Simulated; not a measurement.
SiH2Cl3F: several calculations on one system

**1. Relaxation**

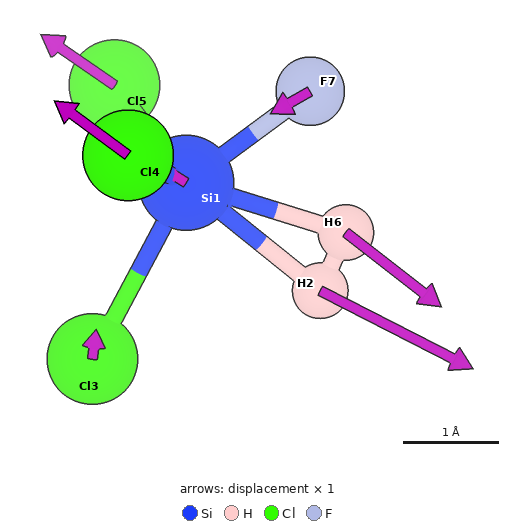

A relaxation of SiH₂Cl₃F (started from a transition state, displaced along its imaginary mode). The starting structure is drawn; purple arrows show the displacements, at their true length. The two geometries are superimposed by the best rigid fit.

A ball-and-stick model, seen at a tilt.

All numbers below come from an electronic-structure code, RKS PBE0-D4/def2-TZVP. Set-up: force threshold 0.005 eV/Å; at most 200 steps.

Question: Which element moves most?

Answer: Hydrogen: up to 1.84 Å, against 0.99 Å for chlorine.

Question: Describe the change and its energy.

Answer: The atom that moves furthest after the best rigid fit is H2 (1.84 Å). Largest moves by element: H 1.84 Å, Cl 0.99 Å, Si 0.80 Å, F 0.50 Å. Near-neighbour distances that change, for instance: Si1–H2 1.835 → 4.456 Å, Si1–H6 1.771 → 3.825 Å, Si1–Cl3 2.134 → 2.014 Å, H2–H6 0.677 → 0.746 Å. Bonds break, among them: Si1–H6 (1.77 → 3.83 Å). Bond angles that change, for instance: Cl3–Si1–F7 154.2° → 108.3°, Cl4–Si1–F7 94.4° → 108.3°, Cl3–Si1–Cl5 97.7° → 110.6°. After 30 accepted moves (35 points after the start) the energy has fallen by 51.4 kcal/mol. The largest force component goes from 3.8 to 0.00069 eV/Å. The line search rejected the trial steps at points 14, 19, 22, 25, 27 of the run, counted from 0. The forces were under the threshold at step 26 (counted from 0), but the run went on from there. The run took roughly 7 core-minutes on a shared host.

**2. Relaxation**

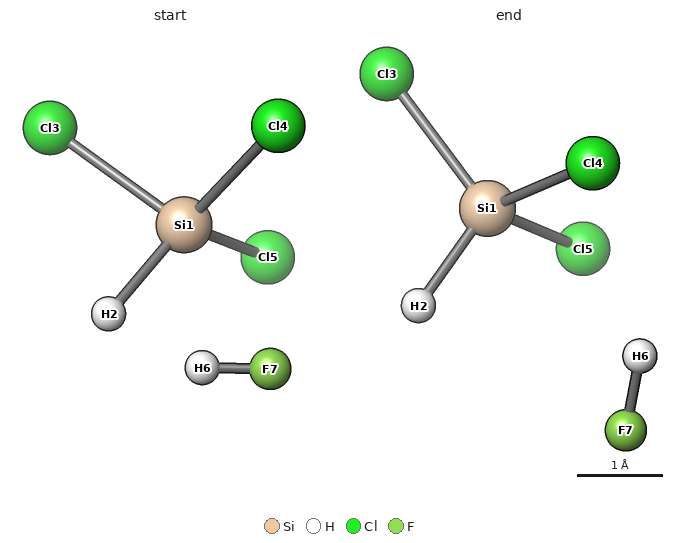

The structure of SiH2Cl3F (started from a transition state, displaced along its imaginary mode) before (left) and after (right) a relaxation, at one scale.

A ball-and-stick model, seen from a free direction.

Theory: RKS PBE0-D4/def2-TZVP. Settings: force threshold 0.005 eV/Å; at most 200 steps.

> What changed between the two?

Over 44 accepted moves (53 points after the start) the energy falls by 1.850 eV. Largest force component: 10 eV/Å at the start, 0.0037 eV/Å at the end. The line search rejected the trial steps at points 11, 13, 19, 21, 26, 28, 37, 40 and more of the run, counted from 0. The atom that moves furthest after the best rigid fit is H6 (1.33 Å). By element the largest moves are H 1.33 Å, F 0.86 Å, Cl 0.67 Å, Si 0.54 Å. Among the contacts that change: Si1–F7 2.151 → 3.441 Å, Si1–H6 1.908 → 3.069 Å, H6–F7 0.804 → 0.926 Å, Si1–Cl5 2.048 → 2.022 Å. Bond angles that change, for instance: H2–Si1–Cl3 91.5° → 110.3°, H2–Si1–Cl4 119.0° → 108.8°, H2–Si1–Cl5 119.0° → 110.7°. The run took roughly 10 core-minutes on a shared host.

**3. Reaction**

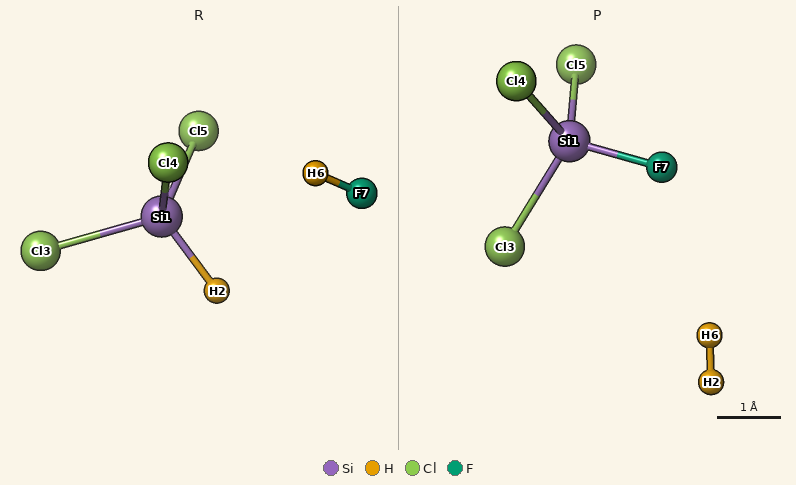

Reactant (R) and product (P) of one elementary step of SiH$_{2}$Cl$_{3}$F. A ball-and-stick model, seen at a tilt.

Stationary points at PBE0-D4/def2-TZVP, single-point energies with CCSD(T)/CBS, wB97M-V, SPW92 (LDA) (def2-TZVPP where no basis is named). The energies are electronic, without zero-point or thermal terms, and both ends are the minima reached downhill from the saddle, with any fragments still in contact. CCSD(T)/CBS stands for a frozen-core estimate: MP2 correlation extrapolated from def2-TZVPP and def2-QZVPP, CCSD(T) minus MP2 from the smaller set.

R:
```xyz
7

Si   -0.4264   -0.4635   -0.6445
H     1.0116   -0.6428   -0.8702
Cl   -1.4688   -1.9471   -1.5487
Cl   -0.7971   -0.5637    1.3724
Cl   -1.0406    1.3359   -1.3329
H     1.0020    0.9138    1.6968
F     1.7194    1.3674    1.3270
```

P:
```xyz
7

Si   -1.1082    0.2816    0.0972
H     3.1739   -0.8736   -0.3285
Cl   -0.7382   -1.3020   -1.0903
Cl   -2.2527   -0.2584    1.6641
Cl   -1.9895    1.7610   -0.9475
H     2.6480   -0.4262   -0.0452
F     0.2668    0.8177    0.6503
```

**What is the transition state like, and how high is the barrier?**

Counted by bonded pieces, R holds HF + SiHCl₃ and P holds H₂ + SiCl₃F. From R over the saddle to P, bonds form: Si1–F7 (3.44 → 1.89 → 1.58 Å), H2–H6 (3.00 → 0.99 → 0.75 Å). Bonds break: Si1–H2 (1.47 → 1.66 → 4.46 Å), H6–F7 (0.93 → 1.18 → 2.78 Å). The saddle has one imaginary mode, 1086i cm⁻¹. With CCSD(T)/CBS the barrier is 39.6 kcal/mol from R and 65.6 kcal/mol from P, and P lies 26.0 kcal/mol below R.

```
      level  barrier from R (kcal/mol)  barrier from P (kcal/mol)  P less R (kcal/mol)
CCSD(T)/CBS                       39.6                       65.6                −26.0
    wB97M-V                       36.6                       63.1                −26.5
SPW92 (LDA)                       23.0                       45.9                −22.9
```

Against CCSD(T)/CBS, wB97M-V comes closest on the barrier from R (−3.0 kcal/mol) and SPW92 (LDA) misses most (−16.6 kcal/mol).

Saddle geometry:

```xyz
7

Si   -0.3295   -0.0520   -0.0749
H     1.2323   -0.5623   -0.3045
Cl   -0.8058   -1.6227   -1.3385
Cl   -1.3047   -0.5728    1.6224
Cl   -1.0188    1.5431   -1.1162
H     1.3882    0.2047    0.3042
F     0.8382    1.0620    0.9074
```

The saddle point in the same view, with dashed sticks for the bonds that form or break:

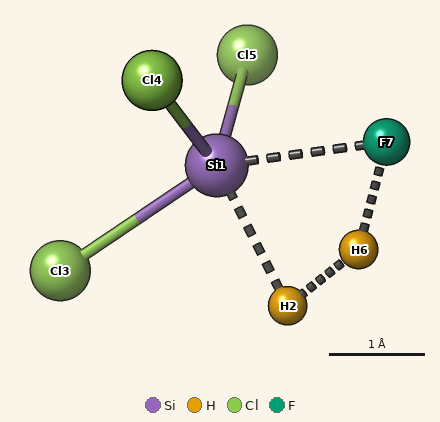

Limits of the set-up: the start holds two separate molecules, 2.4 Å apart at their closest, whose relative position is a soft coordinate.
